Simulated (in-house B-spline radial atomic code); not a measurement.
System: the No⁺ ion, configuration [Rn] 5f14 7s1 (high spin). All runs are scalar-relativistic, spin-polarised and spherical, computed with an in-house B-spline radial code (spin-free X2C). Hartree-Fock is the average over the configuration. Wanted, and plotted below: the eigenvalue (eV) of the 5f up orbital by 10 methods.

The deepest is Hartree-Fock (−20.7) and the shallowest BLYP (−12.4), a spread of 8.28 eV. In order (eV): Hartree-Fock (−20.7), LC-wPBE (−17.5), BHandHLYP (−17.0), B97-1 (−14.5), B3LYP (−14.4), LDA (PW92) (−12.9), SCAN (−12.8), r2SCAN (−12.8), RPBE (−12.6), BLYP (−12.4). On the whole, exact exchange removes self-interaction and deepens occupied levels.

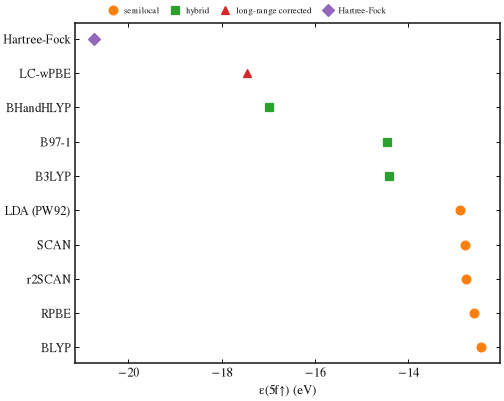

Run times: 10 timed runs behind this took 0.3 to 2.9 s of wall time each (median 0.59 s), on one thread (processor not recorded).
